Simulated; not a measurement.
# Lu²⁺: atomic calculation

- system: Lu²⁺ (Z = 71, 69 electrons) in the configuration [Kr] 4d10 4f14 5s2 5p4 5d2 6s1.
- method: scalar-relativistic Kohn-Sham, PBEsol, spin-unpolarised, spherical densities, finite nucleus (the in-house radial solver)

**The input**
```
Z 71
configuration [Kr] 4d10 4f14 5s2 5p4 6s1 5d2
relativity scalar-relativistic
functional pbe_sol,pbe_sol
spin unpolarised
nucleus finite rms 5.37 fm
c 137.035999084
```

Energies in input and log are in hartree, lengths in bohr (the nuclear radius in fm).

Launched within a batch (the task file carries these settings):
```bash
python <driver script> task.json out
```

**The program's output**
```
1s      1   2.0000       -2323.52370017
2s      1   2.0000        -396.28159480
2p      1   6.0000        -348.85001477
3s      1   2.0000         -90.45935082
3p      1   6.0000         -76.21962413
3d      1  10.0000         -59.09511943
4s      1   2.0000         -18.69243575
4p      1   6.0000         -14.02009746
4d      1  10.0000          -7.91951725
4f      1  14.0000          -1.21725028
5s      1   2.0000          -3.08111183
5p      1   4.0000          -1.96645261
6s      1   1.0000          -0.69779506
5d      1   2.0000          -0.72142079
Etot -14553.870167010291
Ekin 15896.833013283613
Encl -35807.34518262783
Eh 5651.485070757057
Exc -294.84306842312867
err 7.2959055274454285e-09
it 16
```

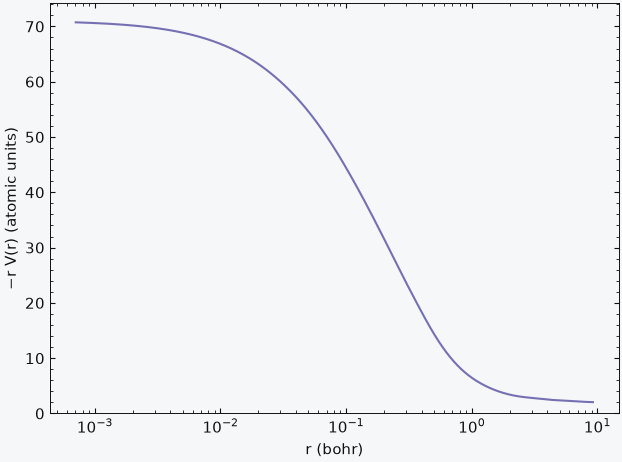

Fig. 1: The screened charge −r V(r) of the Kohn-Sham potential. Close to the nucleus it reaches 70.7, near the nuclear charge 71; inside the finite nucleus, left of the plot, it would fall to zero. It falls through 36.5, midway between the nuclear and the ionic charge, at r = 0.16 bohr, and stands at 2.05 at the end of the plot (r = 9.2 bohr); the net charge is +2. The exact potential would level off one unit above the net charge.

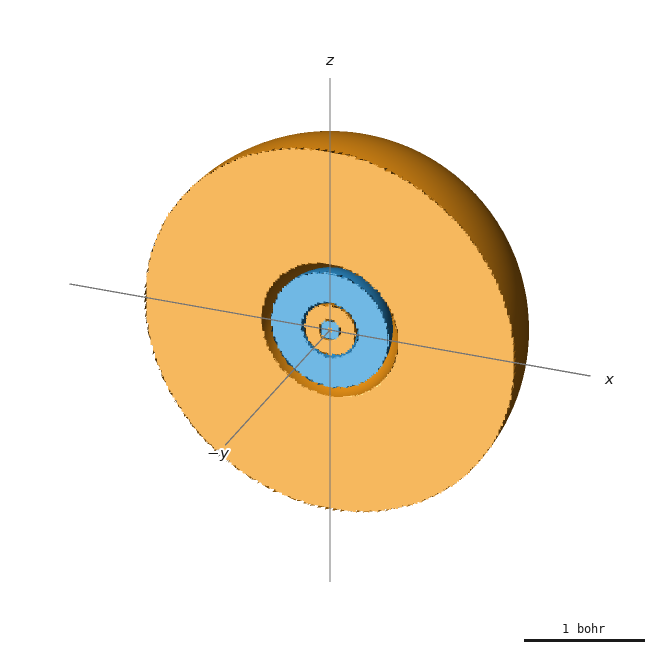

Fig. 2: One occupied orbital is shown. The surface of constant |ψ| that holds about 90 % of the electron is drawn, orange where ψ is positive and blue where it is negative, with the half in front of the xz plane cut away and the cut face painted. The radial function comes from the spherical calculation and is multiplied by a real spherical harmonic; the overall sign is chosen so that the largest lobe of P(r) is positive; at the scalar-relativistic level it is the large component. It is 5s. It has no angular node and 4 radial nodes, at r = 0.0231, 0.0922, 0.240 and 0.566 bohr; only the outer 3 can be made out at this scale. The outermost maximum of P² lies at 1.04 bohr, ⟨r⟩ = 1.15 bohr, 90 % of the charge lies within 1.66 bohr, and the eigenvalue is −83.8 eV, with 2 electrons in the shell.

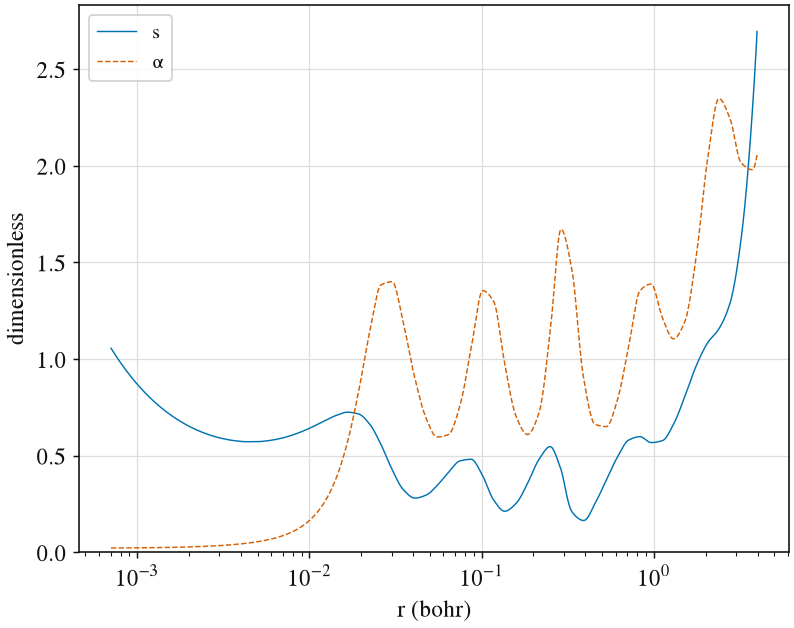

Fig. 3: The reduced density gradient s and the kinetic indicator α = (τ − τW)/τunif, the ingredients of GGAs and meta-GGAs. s starts near 1.06 at the inner end, has maxima between the shells at r = 0.017 bohr (0.73), 0.087 bohr (0.48), 0.25 bohr (0.55) and 0.83 bohr (0.60), and grows in the tail, to 2.7 at 4.0 bohr. α peaks at r = 0.030 bohr (1.4), 0.10 bohr (1.4), 0.29 bohr (1.7), 0.96 bohr (1.4) and 2.4 bohr (2.3), where shells overlap, and is small where one s orbital dominates.

**Summary**

```
                       quantity                      value
                        outcome                  converged
                   total energy        −14553.8702 hartree
                 kinetic energy         15896.8330 hartree
        electron–nucleus energy        −35807.3452 hartree
                 Hartree energy          5651.4851 hartree
    exchange–correlation energy        −294.843068 hartree
radius at density 0.001 e/bohr³                  4.14 bohr
                 SCF iterations                         16
                       hardware  1 CPU thread, shared host
```

Cost: the run behind this took 0.21 s of wall time on one thread (processor not recorded).
